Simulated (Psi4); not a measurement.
**Run report: SiHSF2, excited-state calculation (part 1 of 2)**

- system: SiHSF2, multiplicity 2, SMILES F[SiH](F)[S]
- method: TDHF/6-311+G**, UHF (Psi4 1.11)

The geometry comes from this level: PBE0-D4/def2-TZVP.

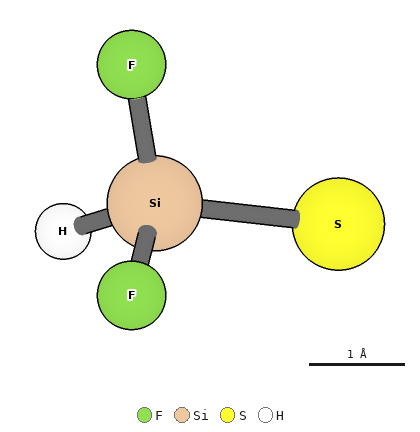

Fig. 1: The structure (ball-and-stick view, seen at a tilt).

Key numbers:

```json
{"quantity": "outcome", "value": "converged"}
{"quantity": "total energy", "value": "−886.126165 hartree"}
{"quantity": "basis functions", "value": "110"}
{"quantity": "⟨S²⟩", "value": "0.757"}
{"quantity": "dipole moment", "value": "1.51 D"}
{"quantity": "lowest excitation", "value": "0.16 eV"}
{"quantity": "hardware", "value": "1 thread of Intel Xeon @ 2.50GHz (Skylake/Cascade Lake), 16 GiB of memory available, shared host"}
{"quantity": "wall time", "value": "41 s"}
{"quantity": "peak memory", "value": "0.29 GiB"}
```

Input (run.py):
```python
import psi4

psi4.set_memory(1600000000)
psi4.set_num_threads(1)
psi4.set_output_file('output.dat', False)

geom = psi4.geometry("""
0 2
F
Si 1 1.582867
F 2 1.582777 1 105.45322
S 2 2.103269 3 111.85209 1 121.79536
H 2 1.474094 3 110.0461 1 -118.6453
units angstrom
symmetry c1
""")

psi4.set_options({
    'basis': '6-311+G**',
    'reference': 'uhf',
    'scf_type': 'disk_df',
    'save_jk': True,
})

from psi4.driver.procrouting.response.scf_response import tdscf_excitations
e_tot, wfn = psi4.energy('scf', molecule=geom, return_wfn=True)
states = tdscf_excitations(wfn, states=8, tda=False)
for k, s in enumerate(states, 1):
    print(f"root {k}: {s['EXCITATION ENERGY'] * 27.211386:.4f} eV  f = {s['OSCILLATOR STRENGTH (LEN)']:.4f}  {s['SYMMETRY']}")
print(f'total energy {e_tot:.8f} hartree = {e_tot * 27.211386:.5f} eV')
```

Launch command:
```bash
python run.py
```

Output:
```
Psi4 1.11 release

   => Loading Basis Set <=

    Name: 6-311+G**
    Role: ORBITAL
    Keyword: BASIS

         ---------------------------------------------------------
                                   SCF
                              UHF Reference
                        1 Threads,   1525 MiB Core
         ---------------------------------------------------------

  ==> Geometry <==

    Molecular point group: c1
    Full point group: C1

    Geometry (in Angstrom), charge = 0, multiplicity = 2:

       Center              X                  Y                   Z               Mass
    ------------   -----------------  -----------------  -----------------  -----------------
         F            0.523711440339    -0.046214522710    -1.618000665870    18.998403162730
         SI           0.523711440339    -0.046214522710    -0.035133665870    27.976926534650
         F            0.523711440339    -1.571771479504     0.386599666112    18.998403162730
         S           -1.135485233902     0.982406516434     0.747647044406    31.972071174400
         H            1.739008259406     0.617686208301     0.470081715689     1.007825032230

  Running in c1 symmetry.

  Rotational constants: A =      0.24102  B =      0.11159  C =      0.08359 [cm^-1]
  Rotational constants: A =   7225.47777  B =   3345.39471  C =   2505.81980 [MHz]
  Nuclear repulsion =  219.048850058306101

  Charge       = 0
  Multiplicity = 2
  Electrons    = 49
  Nalpha       = 25
  Nbeta        = 24

  ==> Algorithm <==

  SCF Algorithm Type is DISK_DF.
  DIIS enabled.
  MOM disabled.
  Fractional occupation disabled.
  Guess Type is SAD.
  Energy threshold   = 1.00e-06
  Density threshold  = 1.00e-06
  Integral threshold = 1.00e-12

  ==> Primary Basis <==

  Basis Set: 6-311+G**
    Blend: 6-311+G**
    Number of shells: 52
    Number of basis functions: 110
    Number of Cartesian functions: 114
    Spherical Harmonics?: true
    Max angular momentum: 2

   => Loading Basis Set <=

    Name: (6-311+G** AUX)
    Role: JKFIT
    Keyword: DF_BASIS_SCF

  ==> Integral Setup <==

  ==> DiskDFJK: Density-Fitted J/K Matrices <==

    J tasked:                  Yes
    K tasked:                  Yes
    wK tasked:                  No
    Integrals threads:           1
    Memory [MiB]:             1144
    Algorithm:                Core
    Integral Cache:           NONE
    Schwarz Cutoff:          1E-12
    Fitting Condition:       1E-10

   => Auxiliary Basis Set <=

  Basis Set: (6-311+G** AUX)
    Blend: HEAVY-AUG-CC-PVTZ-JKFIT
    Number of shells: 154
    Number of basis functions: 530
    Number of Cartesian functions: 657
    Spherical Harmonics?: true
    Max angular momentum: 4

  Minimum eigenvalue in the overlap matrix is 1.6086935460E-03.
  Reciprocal condition number of the overlap matrix is 2.3226893893E-04.
    Using symmetric orthogonalization.

  ==> Pre-Iterations <==

  SCF Guess: Superposition of Atomic Densities via on-the-fly atomic UHF (no occupation information).

   -------------------------
    Irrep   Nso     Nmo
   -------------------------
     A        110     110
   -------------------------
    Total     110     110
   -------------------------

  ==> Iterations <==

                           Total Energy        Delta E     RMS |[F,P]|

   @DF-UHF iter SAD:  -885.19740909351083   -8.85197e+02   0.00000e+00
   @DF-UHF iter   1:  -886.02952172822620   -8.32113e-01   4.51018e-03 ADIIS/DIIS
   @DF-UHF iter   2:  -886.09727276833519   -6.77510e-02   2.71988e-03 ADIIS/DIIS
   @DF-UHF iter   3:  -886.12295874931681   -2.56860e-02   3.90582e-04 ADIIS/DIIS
   @DF-UHF iter   4:  -886.12513743935153   -2.17869e-03   1.45208e-04 ADIIS/DIIS
   @DF-UHF iter   5:  -886.12572610418567   -5.88665e-04   7.23158e-05 DIIS
   @DF-UHF iter   6:  -886.12595499910003   -2.28895e-04   4.69055e-05 DIIS
   @DF-UHF iter   7:  -886.12609229022598   -1.37291e-04   2.74769e-05 DIIS
   @DF-UHF iter   8:  -886.12615392750354   -6.16373e-05   1.20840e-05 DIIS
   @DF-UHF iter   9:  -886.12616404853350   -1.01210e-05   4.23518e-06 DIIS
   @DF-UHF iter  10:  -886.12616497289139   -9.24358e-07   1.28207e-06 DIIS
   @DF-UHF iter  11:  -886.12616501696709   -4.40757e-08   5.01875e-07 DIIS
  Energy and wave function converged.

  ==> Post-Iterations <==

   @Spin Contamination Metric:   7.427848828E-03
   @S^2 Expected:                7.500000000E-01
   @S^2 Observed:                7.574278488E-01
   @S   Expected:                5.000000000E-01
   @S   Observed:                5.000000000E-01

    Orbital Energies [Eh]
    ---------------------

    Alpha Occupied:

       1A    -92.003890     2A    -68.902055     3A    -26.317414
       4A    -26.317375     5A     -9.006892     6A     -6.703202
       7A     -6.685113     8A     -6.683114     9A     -6.239935
      10A     -4.348991    11A     -4.348009    12A     -4.346646
      13A     -1.633887    14A     -1.613036    15A     -1.013181
      16A     -0.810628    17A     -0.738719    18A     -0.721918
      19A     -0.710280    20A     -0.681908    21A     -0.663312
      22A     -0.602405    23A     -0.502718    24A     -0.484054
      25A     -0.432327

    Alpha Virtual:

      26A      0.057614    27A      0.068132    28A      0.073964
      29A      0.074606    30A      0.107276    31A      0.110877
      32A      0.112907    33A      0.160274    34A      0.168849
      35A      0.184233    36A      0.193056    37A      0.225600
      38A      0.319883    39A      0.332671    40A      0.343757
      41A      0.357310    42A      0.377184    43A      0.390518
      44A      0.408041    45A      0.419659    46A      0.431113
      47A      0.439477    48A      0.443953    49A      0.458441
      50A      0.487085    51A      0.529378    52A      0.557214
      53A      0.680023    54A      0.753914    55A      0.787123
      56A      0.850762    57A      0.911389    58A      0.979022
      59A      0.984832    60A      1.040094    61A      1.078583
      62A      1.118348    63A      1.234638    64A      1.351120
      65A      1.421125    66A      1.422855    67A      1.526747
      68A      1.544703    69A      1.605345    70A      1.613351
      71A      1.638766    72A      1.666425    73A      1.668033
      74A      1.781760    75A      1.784341    76A      1.932893
      77A      1.962703    78A      2.127159    79A      2.243234
      80A      2.278929    81A      2.309855    82A      2.925330
      83A      4.183905    84A      4.185793    85A      4.192314
      86A      4.194597    87A      4.201401    88A      4.254549
      89A      4.260383    90A      4.343844    91A      4.520968
      92A      4.697023    93A      6.152909    94A      6.895490
      95A      6.900838    96A      6.945825    97A      6.968472
      98A      6.986677    99A      7.015408   100A      8.355844
     101A     12.165676   102A     12.268660   103A     12.286809
     104A     18.338468   105A     18.361052   106A     18.449654
     107A     68.740706   108A     68.755725   109A    143.890059
     110A    192.216086

    Beta Occupied:

       1A    -91.994396     2A    -68.902386     3A    -26.317402
       4A    -26.317363     5A     -8.997543     6A     -6.680128
       7A     -6.677811     8A     -6.662951     9A     -6.240399
      10A     -4.349271    11A     -4.348593    12A     -4.347175
      13A     -1.633754    14A     -1.612929    15A     -0.924904
      16A     -0.801912    17A     -0.738574    18A     -0.720169
      19A     -0.707342    20A     -0.681935    21A     -0.663214
      22A     -0.590059    23A     -0.481122    24A     -0.407017

    Beta Virtual:

      25A     -0.038733    26A      0.059483    27A      0.069132
      28A      0.075006    29A      0.079493    30A      0.109102
      31A      0.113121    32A      0.118726    33A      0.161068
      34A      0.178643    35A      0.198326    36A      0.204232
      37A      0.234297    38A      0.320591    39A      0.338704
      40A      0.347089    41A      0.358215    42A      0.379134
      43A      0.393711    44A      0.408388    45A      0.431367
      46A      0.439037    47A      0.444841    48A      0.463273
      49A      0.469144    50A      0.496902    51A      0.533159
      52A      0.561206    53A      0.685915    54A      0.754828
      55A      0.799061    56A      0.862339    57A      0.937708
      58A      1.050990    59A      1.060094    60A      1.085057
      61A      1.086962    62A      1.141633    63A      1.235872
      64A      1.361351    65A      1.423034    66A      1.424571
      67A      1.531592    68A      1.545109    69A      1.605775
      70A      1.613789    71A      1.643476    72A      1.668206
      73A      1.668434    74A      1.785900    75A      1.787775
      76A      1.971786    77A      1.991000    78A      2.135535
      79A      2.243880    80A      2.279914    81A      2.312394
      82A      2.927624    83A      4.183871    84A      4.185781
      85A      4.192322    86A      4.194517    87A      4.201326
      88A      4.254559    89A      4.260572    90A      4.343895
      91A      4.521096    92A      4.697128    93A      6.152618
      94A      6.895546    95A      6.900811    96A      6.945709
      97A      6.968521    98A      6.986655    99A      7.015606
     100A      8.370352   101A     12.165226   102A     12.268461
     103A     12.286638   104A     18.365638   105A     18.374062
     106A     18.453867   107A     68.740719   108A     68.755737
     109A    143.889798   110A    192.221327

    Final Occupation by Irrep:
              A
    DOCC [    24 ]
    SOCC [     1 ]
    NA   [    25 ]
    NB   [    24 ]

  @DF-UHF Final Energy:  -886.12616501696709

   => Energetics <=

    Nuclear Repulsion Energy =            219.0488500583061011
    One-Electron Energy =               -1666.0406588678642947
    Two-Electron Energy =                 560.8656437925911860
    Total Energy =                       -886.1261650169670929

  UHF NO Occupations:
  HONO-2 :   23  A 1.9997784
  HONO-1 :   24  A 1.9967688
  HONO-0 :   25  A 1.0000000
  LUNO+0 :   26  A 0.0032312
  LUNO+1 :   27  A 0.0002216
  LUNO+2 :   28  A 0.0001736
  LUNO+3 :   29  A 0.0000874

Computation Completed

Properties will be evaluated at   0.000000,   0.000000,   0.000000 [a0]

Properties computed using the SCF density matrix

 Multipole Moments:

 ------------------------------------------------------------------------------------
     Multipole            Electronic (a.u.)      Nuclear  (a.u.)        Total (a.u.)
 ------------------------------------------------------------------------------------

 L = 1.  Multiply by 2.5417464519 to convert [e a0] to [Debye]
 Dipole X            :         -0.4063313            0.6236297            0.2172984
 Dipole Y            :         -1.6889315            2.1303131            0.4413816
 Dipole Z            :         -1.2851501            1.6212983            0.3361482
 Magnitude           :                                                    0.5958455
```
